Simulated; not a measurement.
**free-standing square Fe monolayer: which magnetic order is lowest**

Aim: find out whether free-standing square Fe monolayer carries moments, and which collinear order costs least.

Method: PBE; plane-wave spin-polarised DFT, collinear, PAW, relaxation of atoms; PAW set soft_1.

### Step 1. Starting point

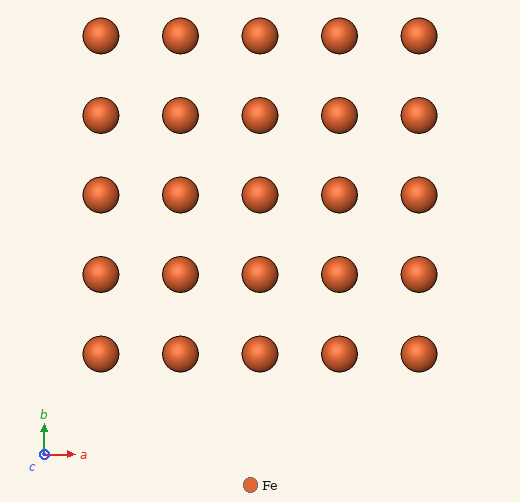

The starting structure, seen from above (iron orange). 4×4×1 cells are drawn. Some periodic images of atoms are drawn too.

The cell holds 1 atom: 1 Fe. Its edges and angles: a = 2.520 Å, b = 2.520 Å, c = 14.000 Å, α = 90.0°, β = 90.0°, γ = 90.0°. model lattice. Vacuum lies along c.

### Step 2. A first, coarse relaxation

File input.yaml:

```yaml
crystal:
  lattice:
    - [2.52, 0.0, 0.0]
    - [0.0, 2.52, 0.0]
    - [0.0, 0.0, 14.0]
  atoms:
    - { symbol: Fe, position: [0.0, 0.0, 0.5], spin: 2.8 }
magnetization:
  spin_polarized: true
kpoints:
  mp_grid: { grid: [12, 12, 1] }
hamiltonian:
  xc: pbe
  pseudopotentials: { kind: paw, paw: { folder: soft_1 } }
scf:
  occupations: { method: fermi_dirac, width: 0.1 }
  lower_state_search: "off"
relax:
  adjacent_minimum: "off"
  f_tol: 0.05
  max_steps: 40
```

Started as:

```sh
dft run input.yaml --threads 4 --pin off --max-ram 8192MiB --backend cpu --events-out ev --progress --plain --runs-dir out
```

Numbers of over 12 decimals in the logs are rounded to 6 here.

The log of the run:

```text
Engine: dft, aarch64-unknown-linux-gnu
Pseudopotentials: kind: paw
Pseudopotential: Fe, paw, valence charge 16, recommended cutoff 420 eV (normal), soft_1/Fe.paw
Functional definition: PBE
  parameter kappa = 0.804
  parameter beta = 0.066725
  exchange = pbe_x(kappa = kappa, mu = beta*pi^2/3)
  correlation = pbe_c(beta = beta)
Crystal: 1 atoms, lattice volume = 88.906 Å³
Basis set: ecut = 420 eV, 1735 PW (Γ), exchange–correlation on 36×36×192 points (8 copies of the dense FFT grid, shifted against one another)
Bands: 14, of which v1, the nominal top of the filled ones, is band 8 counted from 1 (7 counted from 0)
Symmetry: 16 space group operations
Space group: P4/mmm (ITA 123), of the structure as read, at distance tolerance 4.5e-5 Å
Magnetic group: BNS 123.339 (UNI 999), of the structure as read, at distance tolerance 4.5e-5 Å
k-points: 28 of 144
Non-local potential: Fe, projectors of the file, l = 0: 3, l = 1: 2, l = 2: 3, l = 3: 1
PAW form: soft (Blöchl's): semilocal exchange-correlation on the pseudo side does not see the compensation charge
PAW one-centre angular grid: Fe, 590 points (default); XC on 64 Gauss nodes
Initial density: superposition of atomic densities (neutral atoms: chi_scale 0, normalization atom)
Starting moments: Σ|m| = 2.8 μB on 1 of 1 site
Initial wavefunctions: pseudopotential atomic-orbital guess
Functional: x = pbe(κ = 0.804, μ = 0.219515), c = pbe(β = 0.066725)
SCF iter   1: F=—  HF=-4478.743227 eV  |F-HF|=—  |Δ(HF+E_count)|=         —  Δρ=2.96e-2 (↑2.96e-2 ↓2.25e-2)  dr2=2.20e0  dr2_m=1.65e-1  M=2.956 μB ∫|m|=2.963 μB  β_m=1.00  ethr=3.10e-3  ⟨swp⟩=5.7  Hψ=4355  notcnv=0
preconditioner: auto → LDOS  [metal: Δε(μ)=0.028 eV  Ē_g=8.216 eV  σ=0.100 eV  W_gap=0.07  n_scr=8 (ndim 8)  ℏωp=11.1 eV  f_vac=0.681  D(μ)=2.08/eV (n_scr^D=8)]
spin=Collinear: LDOS preconditioning applied to the charge; magnetization (m = ρ↑ − ρ↓) channel mixes plain (no charge-response kernel on spin).
SCF iter   2: F=—  HF=-4478.556554 eV  |F-HF|=—  |Δ(HF+E_count)|=   1.87e-1  Δρ=1.50e-2 (↑1.50e-2 ↓8.52e-3)  dr2=7.65e-1  dr2_m=2.99e-2  M=2.997 μB ∫|m|=3.039 μB  β_m=1.00  ethr=3.10e-3  ⟨swp⟩=2.4  Hψ=1796  notcnv=0  defer=15
SCF iter   3: F=—  HF=-4478.395614 eV  |F-HF|=—  |Δ(HF+E_count)|=   1.61e-1  Δρ=4.89e-3 (↑4.89e-3 ↓4.21e-3)  dr2=1.08e-1  dr2_m=6.72e-3  M=3.013 μB ∫|m|=3.073 μB  β_m=1.00  ethr=3.10e-3  ⟨swp⟩=2.7  Hψ=1234  notcnv=0  defer=15
SCF iter   4: F=—  HF=-4478.412486 eV  |F-HF|=—  |Δ(HF+E_count)|=   1.69e-2  Δρ=3.22e-3 (↑2.73e-3 ↓3.22e-3)  dr2=1.66e-2  dr2_m=1.45e-3  M=3.014 μB ∫|m|=3.090 μB  β_m=1.00  ethr=6.73e-4  ⟨swp⟩=2.4  Hψ=1407  notcnv=0  defer=15
SCF iter   5: F=—  HF=-4478.445779 eV  |F-HF|=—  |Δ(HF+E_count)|=   3.33e-2  Δρ=1.90e-3 (↑1.90e-3 ↓1.01e-3)  dr2=1.93e-3  dr2_m=1.15e-3  M=3.032 μB ∫|m|=3.114 μB  β_m=1.00  ethr=1.04e-4  ⟨swp⟩=2.2  Hψ=1452  notcnv=0  defer=15
SCF iter   6: F=—  HF=-4478.457227 eV  |F-HF|=—  |Δ(HF+E_count)|=   1.14e-2  Δρ=8.60e-4 (↑7.10e-4 ↓8.60e-4)  dr2=4.79e-4  dr2_m=2.84e-4  M=3.042 μB ∫|m|=3.127 μB  β_m=0.30  ethr=1.20e-5  ⟨swp⟩=2.1  Hψ=1170  notcnv=0  defer=15
Mixer restart at iter 6: flushing history
spin-set hold released at iteration 6 (site moments contracting): the magnetisation degrees of freedom join the quasi-Newton model from the next iteration; the mixer history was flushed
SCF iter   7: F=—  HF=-4478.465699 eV  |F-HF|=—  |Δ(HF+E_count)|=   8.47e-3  Δρ=8.28e-4 (↑6.51e-4 ↓8.28e-4)  dr2=2.67e-4  dr2_m=3.38e-4  M=3.045 μB ∫|m|=3.131 μB  β_m=0.65  ethr=3.00e-6  ⟨swp⟩=2.5  Hψ=1172  notcnv=0  defer=15
SCF iter   8: F=—  HF=-4478.474465 eV  |F-HF|=—  |Δ(HF+E_count)|=   8.77e-3  Δρ=4.54e-4 (↑3.32e-4 ↓4.54e-4)  dr2=2.21e-5  dr2_m=1.22e-4  M=3.056 μB ∫|m|=3.146 μB  β_m=0.82  ethr=1.67e-6  ⟨swp⟩=2.0  Hψ=1501  notcnv=0  defer=14
SCF iter   9: F=—  HF=-4478.474537 eV  |F-HF|=—  |Δ(HF+E_count)|=   7.17e-5  Δρ=1.08e-4 (↑1.08e-4 ↓8.09e-5)  dr2=1.83e-5  dr2_m=6.95e-7  M=3.056 μB ∫|m|=3.147 μB  β_m=0.73  ethr=1.38e-7  ⟨swp⟩=2.5  Hψ=1335  notcnv=0  defer=13
SCF iter  10: F=—  HF=-4478.474534 eV  |F-HF|=—  |Δ(HF+E_count)|=   2.14e-6  Δρ=1.14e-4 (↑5.97e-5 ↓1.14e-4)  dr2=2.03e-5  dr2_m=7.48e-7  M=3.057 μB ∫|m|=3.148 μB  β_m=0.73  ethr=1.14e-7  ⟨swp⟩=2.0  Hψ=1262  notcnv=0  defer=13
SCF iter  11: F=—  HF=-4478.474531 eV  |F-HF|=—  |Δ(HF+E_count)|=   3.59e-6  Δρ=1.01e-5 (↑7.67e-6 ↓1.01e-5)  dr2=2.89e-7  dr2_m=2.26e-8  M=3.056 μB ∫|m|=3.148 μB  β_m=0.86  ethr=1.14e-7  ⟨swp⟩=2.1  Hψ=945  notcnv=0  defer=13
SCF iter  12: F=-4478.474531 eV  HF=-4478.474531 eV  |F-HF|=1.32e-9  |Δ(HF+E_count)|=   2.49e-7  Δρ=1.37e-6 (↑1.03e-6 ↓1.37e-6)  dr2=9.20e-9  dr2_m=2.11e-10  M=3.056 μB ∫|m|=3.148 μB  ethr=6.25e-10  ⟨swp⟩=4.3  Hψ=2191  notcnv=0
SCF 1 converged in 12 iterations: F = -4478.474531 eV  dr2 = 9.20e-9
[...]
relax step   1: F+E_penalty+E_count = -4478.47453102 eV  Δ(F+E_penalty+E_count) = +0.000e0 eV  max|allowed force component| = 0.000e0 eV/Å  Δτ_max = 0.0000 Å  (12 SCF iters, accepted)
SCF converged after 12 iterations
Magnetization: 3.0563 μB (9.5282 up, 6.4718 down)
Absolute magnetization: 3.1476 μB (∫|ρ↑−ρ↓|, with the PAW one-centre terms)
Spin contamination: 0.0662 ħ² per cell (⟨S²⟩ above its minimum at these occupations)
Per-site moments (μB) at R_I (Å): [(2.978635, 1.0395)]
Free energy (F): -4478.474531 eV
Harris-Foulkes:  -4478.474531 eV  (|F-HF|=1.32e-9)
Internal energy: -4478.413502 eV  (E = F + TS)
E sigma→0 (E₀):  -4478.444016 eV
Entropy (-TS):   -0.061029 eV (-61.029 meV/atom)
Fermi energy:    -1.158350 eV
--- Per-component energies (eV) ---
  E_band       = -525.559234
  E_kinetic    = 325.055419
  E_local      = -9340.787834  (includes V_loc(G=0)·N_el)
  E_nonlocal   = 296.176248
  E_hartree    = 4331.476935
  E_xc         = -106.511424
  E_vxc        = -136.448727  (∫ρ·V_xc dr)
  E_paw        = -1386.301013  (= ΣΔE_a)
  E_vpaw       = -332.517784  (= ΣTr[D̂ρ^β])
  E_aug_tail   = -0.001043  (compensation charges beyond the density's cutoff)
  E_ewald      = 1402.479210
  E_smearing   = -0.061029  (= −TS)
  E_closure    = -0.000000  (closes the sum)
  Σ components = -4478.474531   (vs F -4478.474531, Δ=0.00e0)
--- Forces (eV/Å), atoms counted from 1 ---
  atom   1  Fe     0.00000000     0.00000000     0.00000000
  max |Σ_I F_I| component: 1.97e-31 eV/Å
--- Relaxed structure (1 steps of the walk, 1 accepted, 0 SCFs on fresh bases) ---
  F+E_penalty+E_count = -4478.47453102 eV   max|allowed force component| = 0.000e0 eV/Å
  atoms:
    - { symbol: Fe, position: [0.0, 0.0, 0.5] }
```

Wall time 1.2 s (4 threads of Arm Neoverse V2, shared host); peak memory 0.34 GiB; 3.8 s of CPU time.

The forces vanish from the start, and no atom moves.

### Step 3. Relaxing the structure

The geometry of step 2 again, with the k-mesh and the force threshold changed.

input.yaml: that of step 2 with these lines changed.

```diff
@@ -10,3 +10,3 @@
 kpoints:
-  mp_grid: { grid: [12, 12, 1] }
+  mp_grid: { grid: [18, 18, 1] }
 hamiltonian:
@@ -19,3 +19,3 @@
   adjacent_minimum: "off"
-  f_tol: 0.05
-  max_steps: 40
+  f_tol: 0.01
+  max_steps: 60
```

The log of the run:

```text
[...]
Crystal: 1 atoms, lattice volume = 88.906 Å³
Basis set: ecut = 420 eV, 1735 PW (Γ), exchange–correlation on 36×36×192 points (8 copies of the dense FFT grid, shifted against one another)
Bands: 14, of which v1, the nominal top of the filled ones, is band 8 counted from 1 (7 counted from 0)
Symmetry: 16 space group operations
[...]
k-points: 55 of 324
[...]
Starting moments: Σ|m| = 2.8 μB on 1 of 1 site
[...]
SCF iter   1: F=—  HF=-4478.745509 eV  |F-HF|=—  |Δ(HF+E_count)|=         —  Δρ=2.95e-2 (↑2.95e-2 ↓2.26e-2)  dr2=2.19e0  dr2_m=1.68e-1  M=2.966 μB ∫|m|=2.971 μB  β_m=1.00  ethr=3.10e-3  ⟨swp⟩=5.7  Hψ=8571  notcnv=0
[...]
SCF iter  13: F=-4478.477493 eV  HF=-4478.477493 eV  |F-HF|=3.35e-9  |Δ(HF+E_count)|=   4.29e-9  Δρ=1.33e-6 (↑1.33e-6 ↓9.53e-7)  dr2=5.20e-9  dr2_m=9.53e-11  M=3.076 μB ∫|m|=3.161 μB  ethr=6.25e-10  ⟨swp⟩=3.8  Hψ=4089  notcnv=0
SCF 1 converged in 13 iterations: F = -4478.477493 eV  dr2 = 5.20e-9
[...]
relax step   1: F+E_penalty+E_count = -4478.47749316 eV  Δ(F+E_penalty+E_count) = +0.000e0 eV  max|allowed force component| = 0.000e0 eV/Å  Δτ_max = 0.0000 Å  (13 SCF iters, accepted)
SCF converged after 13 iterations
Magnetization: 3.0763 μB (9.5382 up, 6.4618 down)
Absolute magnetization: 3.1610 μB (∫|ρ↑−ρ↓|, with the PAW one-centre terms)
[...]
Per-site moments (μB) at R_I (Å): [(2.990987, 1.0395)]
Free energy (F): -4478.477493 eV
[...]
Internal energy: -4478.416802 eV  (E = F + TS)
E sigma→0 (E₀):  -4478.447148 eV
Entropy (-TS):   -0.060691 eV (-60.691 meV/atom)
Fermi energy:    -1.159749 eV
[...]
--- Relaxed structure (1 steps of the walk, 1 accepted, 0 SCFs on fresh bases) ---
  F+E_penalty+E_count = -4478.47749316 eV   max|allowed force component| = 0.000e0 eV/Å
  atoms:
    - { symbol: Fe, position: [0.0, 0.0, 0.5] }
```

The job ended after 1.9 s (4 threads; peak memory 0.4 GiB; 7 s of CPU time).

The forces vanish from the start, and no atom moves.

### Step 4. Run 1 (ferro +)

The first start has every moment pointing the same way.

input.yaml: that of step 3 with these lines changed.

```diff
@@ -17,5 +17,6 @@
   lower_state_search: "off"
-relax:
-  adjacent_minimum: "off"
-  f_tol: 0.01
-  max_steps: 60
+checkpoint:
+  write: ground.run
+  compress: false
+  write_wavefunctions: false
+  write_every: 100000
```

The log of the run:

```text
[...]
Crystal: 1 atoms, lattice volume = 88.906 Å³
Basis set: ecut = 420 eV, 1735 PW (Γ)
Bands: 14, of which v1, the nominal top of the filled ones, is band 8 counted from 1 (7 counted from 0)
Symmetry: 16 space group operations
[...]
k-points: 55 of 324
[...]
Starting moments: Σ|m| = 2.8 μB on 1 of 1 site
[...]
SCF iter   1: F=—  HF=-4478.745500 eV  |F-HF|=—  |Δ(HF+E_count)|=         —  Δρ=2.95e-2 (↑2.95e-2 ↓2.26e-2)  dr2=2.19e0  dr2_m=1.68e-1  M=2.966 μB ∫|m|=2.971 μB  β_m=1.00  ethr=3.10e-3  ⟨swp⟩=5.7  Hψ=8569  notcnv=0
[...]
SCF iter  13: F=-4478.477481 eV  HF=-4478.477481 eV  |F-HF|=4.05e-9  |Δ(HF+E_count)|=   2.39e-9  Δρ=1.44e-6 (↑1.44e-6 ↓1.02e-6)  dr2=6.33e-9  dr2_m=8.10e-11  M=3.076 μB ∫|m|=3.161 μB  ethr=6.25e-10  ⟨swp⟩=2.0  Hψ=2866  notcnv=0
SCF 1 converged in 13 iterations: F = -4478.477481 eV  dr2 = 6.33e-9
[...]
SCF converged after 13 iterations
Magnetization: 3.0763 μB (9.5382 up, 6.4618 down)
Absolute magnetization: 3.1610 μB (∫|ρ↑−ρ↓|, with the PAW one-centre terms)
[...]
Per-site moments (μB) at R_I (Å): [(2.990989, 1.0395)]
Free energy (F): -4478.477481 eV
[...]
Internal energy: -4478.416790 eV  (E = F + TS)
E sigma→0 (E₀):  -4478.447136 eV
Entropy (-TS):   -0.060691 eV (-60.691 meV/atom)
Fermi energy:    -1.159753 eV
[...]
```

Wall time 1.8 s (4 threads); peak memory 0.37 GiB.

Reading the cycles: dr2 is the Hartree energy of the density residual (eV), the measure of convergence; HF is the Harris–Foulkes estimate of the energy, which meets the free energy F at convergence.

Site moment by atom:

```
atom  site moment (μB)
 Fe1              2.99
```

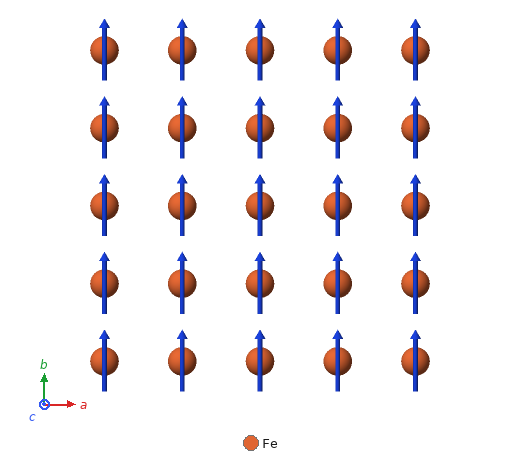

Site moment as arrows, the longest 2.99 μB. Up and down stand for the sign. Arrows give size and sign along the axis of quantisation, drawn up and down the page. 4×4×1 cells are drawn. Some periodic images of atoms are drawn too.

The run ends ferromagnetic, with moments up to 2.99 μB.

### Step 5. Order 2, typed as antiferro q=(1/2,1/2,0) +−

Wavevectors q are in fractions of the reciprocal vectors of the first cell as typed.

Now an order with opposed moments, at the same cutoff and smearing.

The cell is doubled to 2 atoms to hold this order.

input.yaml, the sections that differ from step 4:

```yaml
crystal:
  lattice:
    - [5.04, 0.0, 0.0]
    - [2.52, 2.52, 0.0]
    - [0.0, 0.0, 14.0]
  atoms:
    - { symbol: Fe, position: [0.0, 0.0, 0.5], spin: 2.8 }
    - { symbol: Fe, position: [0.5, 0.0, 0.5], spin: -2.8 }
kpoints:
  mp_grid: { grid: [9, 18, 1] }
# magnetization, hamiltonian, scf, checkpoint: as in step 4
```

The log of the run:

```text
[...]
Crystal: 2 atoms, lattice volume = 177.811 Å³
Basis set: ecut = 420 eV, 3443 PW (Γ)
Bands: 23, of which v1, the nominal top of the filled ones, is band 16 counted from 1 (15 counted from 0)
Symmetry: 16 space group operations
[...]
k-points: 30 of 162
[...]
Starting moments: Σ|m| = 5.6 μB on 2 of 2 sites
Starting magnetic order: antiferromagnet; a translation exchanges its spin sublattices: spin-degenerate at every k-point
[...]
SCF iter   1: F=—  HF=-8956.670576 eV  |F-HF|=—  |Δ(HF+E_count)|=         —  Δρ=2.53e-2 (↑2.53e-2 ↓2.53e-2)  dr2=3.82e0  dr2_m=3.47e-1  M=0.000 μB ∫|m|=5.577 μB  β_m=1.00  ethr=3.10e-3  ⟨swp⟩=7.0  Hψ=3474  notcnv=0
[...]
SCF iter  13: F=-8956.360687 eV  HF=-8956.360687 eV  |F-HF|=5.88e-8  |Δ(HF+E_count)|=   5.95e-7  Δρ=5.11e-6 (↑5.11e-6 ↓5.11e-6)  dr2=4.61e-8  dr2_m=1.81e-8  M=0.000 μB ∫|m|=5.993 μB  ethr=3.13e-10  ⟨swp⟩=2.3  Hψ=1310  notcnv=0
SCF 1 converged in 13 iterations: F = -8956.360687 eV  dr2 = 4.61e-8
[...]
SCF converged after 13 iterations
Magnetization: 0.0000 μB (16.0000 up, 16.0000 down)
Absolute magnetization: 5.9926 μB (∫|ρ↑−ρ↓|, with the PAW one-centre terms)
[...]
Per-site moments (μB) at R_I (Å): [(2.739612, 1.0395), (-2.739612, 1.0395)]
Free energy (F): -8956.360687 eV
[...]
Internal energy: -8956.153388 eV  (E = F + TS)
E sigma→0 (E₀):  -8956.257037 eV
Entropy (-TS):   -0.207299 eV (-103.649 meV/atom)
Fermi energy:    -1.237073 eV
[...]
```

It took 1.6 s on 4 threads; peak memory 0.52 GiB.

Site moment by atom:

```
atom  site moment (μB)
 Fe1              2.74
 Fe2             -2.74
```

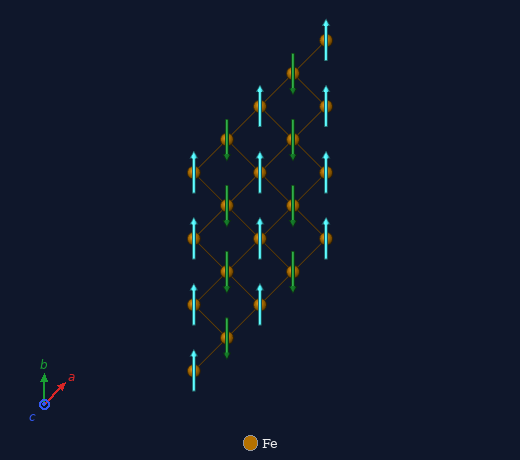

Site moment as arrows, the longest 2.74 μB. Up and down stand for the sign. Arrows give size and sign along the axis of quantisation, drawn up and down the page. The two directions have two colours. 2×3×1 cells are drawn. Some periodic images of atoms are drawn too.

The run ends antiferromagnetic, with moments up to 2.74 μB, 297 meV an atom above the first run in free energy.

### Step 6. Order 3, typed as antiferro q=(0,1/2,0) +−

A self-consistent run from these starting moments shows which magnetic state they lead to.

This order needs a doubled cell of 2 atoms.

This run holds the same structure in another cell (a 5.040 → 2.520 Å, b 3.564 → 5.040 Å, γ 45.0 → 90.0°).

input.yaml, the sections that differ from step 5:

```yaml
crystal:
  lattice:
    - [2.52, 0.0, 0.0]
    - [0.0, 5.04, 0.0]
    - [0.0, 0.0, 14.0]
  atoms:
    - { symbol: Fe, position: [0.0, 0.0, 0.5], spin: 2.8 }
    - { symbol: Fe, position: [0.0, 0.5, 0.5], spin: -2.8 }
kpoints:
  mp_grid: { grid: [18, 9, 1] }
# magnetization, hamiltonian, scf, checkpoint: as in step 5
```

The log of the run:

```text
[...]
Crystal: 2 atoms, lattice volume = 177.811 Å³
Basis set: ecut = 420 eV, 3483 PW (Γ)
Bands: 23, of which v1, the nominal top of the filled ones, is band 16 counted from 1 (15 counted from 0)
Symmetry: 8 space group operations
[...]
k-points: 50 of 162
[...]
Starting moments: Σ|m| = 5.6 μB on 2 of 2 sites
[...]
SCF converged after 14 iterations
Magnetization: 0.0000 μB (16.0000 up, 16.0000 down)
Absolute magnetization: 6.1020 μB (∫|ρ↑−ρ↓|, with the PAW one-centre terms)
[...]
Per-site moments (μB) at R_I (Å): [(2.811901, 1.0395), (-2.811901, 1.0395)]
Free energy (F): -8956.609180 eV
[...]
Internal energy: -8956.452721 eV  (E = F + TS)
E sigma→0 (E₀):  -8956.530950 eV
Entropy (-TS):   -0.156459 eV (-78.230 meV/atom)
Fermi energy:    -1.110431 eV
[...]
```

Elapsed: 3.2 s, on 4 threads; peak memory 0.57 GiB; 12 s of CPU time.

Site moment by atom:

```
atom  site moment (μB)
 Fe1              2.81
 Fe2             -2.81
```

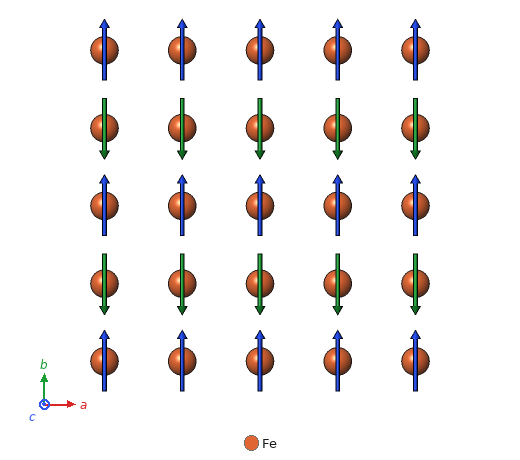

Site moment as arrows, the longest 2.81 μB. Up and down stand for the sign. Arrows give size and sign along the axis of quantisation, drawn up and down the page. The two directions have two colours. 4×2×1 cells are drawn. Some periodic images of atoms are drawn too.

The run ends antiferromagnetic, with moments up to 2.81 μB, 173 meV an atom above the first run in free energy.

### Step 7. The states side by side

Lowest of the starts tried; no proof of the ground state. Ranking, by row:

```
               typed order        final state  order kept  energy over the lowest (meV an atom)  energy (meV a magnetic atom)  largest moment (μB)  net moment (μB a cell)  atoms
                   ferro +      ferromagnetic         yes                                     0                             0                2.991                   3.076      1
  antiferro q=(0,1/2,0) +-  antiferromagnetic         yes                                 172.9                         172.9                2.812                       0      2
antiferro q=(1/2,1/2,0) +-  antiferromagnetic         yes                                 297.1                         297.1                 2.74                       0      2
```

### Step 8. Do the couplings give these energies?

Couplings from a run on the lowest state (constrained moments), the nearest shells, then any above a tenth of the largest J:

```
 pair  distance (Å)  mean J (meV)  range within the shell (meV)
Fe–Fe          2.52          37.2                             0
Fe–Fe          3.56          1.33                             0
```

With E = −Σ J e·e over ordered pairs, summed pair by pair out to 5.04 Å, the orders cost (meV a magnetic atom):

```
               typed order  self-consistent  from the couplings
                   ferro +              0.0                 0.0
  antiferro q=(0,1/2,0) +-            172.9               159.4
antiferro q=(1/2,1/2,0) +-            297.1               297.5
```

### Step 9. Summary of results

```yaml
lowest_state_found: ferromagnetic (typed ferro +)
largest_site_moment_in_that_state: 2.99 μB
net_moment_a_cell_in_that_state: 3.08 μB
next_state: antiferromagnetic, 173 meV a magnetic atom higher
```

What this shows: Of the runs that finished, the ferromagnetic state from the start «ferro +» lies lowest, with moments up to 2.99 μB, 173 meV a magnetic atom below the next, an antiferromagnetic state. The couplings rank the orders as the self-consistent runs do; the largest miss is 13.5 meV, on an order at 173 meV.

Caveats: Only free energies at a smearing of 0.1 eV are compared; with states at the Fermi level the differences shift at zero width. Only 3 distinct end states were reached, which is no proof of the ground state: further patterns and wavevectors are not in the ranking. The program's own search for lower states was off in the run that this rests on.

[Logs and program files are shortened in this print: banners, set-up blocks, solver, clock and traceback lines can be left out without a mark of their own.]

[Logs are printed without paths, hosts, clocks, repeated set-up lines and the standing remarks that a program may print on its own settings, such as how far it seeks lower states.]

[Hosts, paths, dates, database ids (printed as entryN), source tags and the programs' standing remarks are cut or masked in the printed files.]

[Where a cell is said to come from a database of computed structures, the database is the Materials Project.]
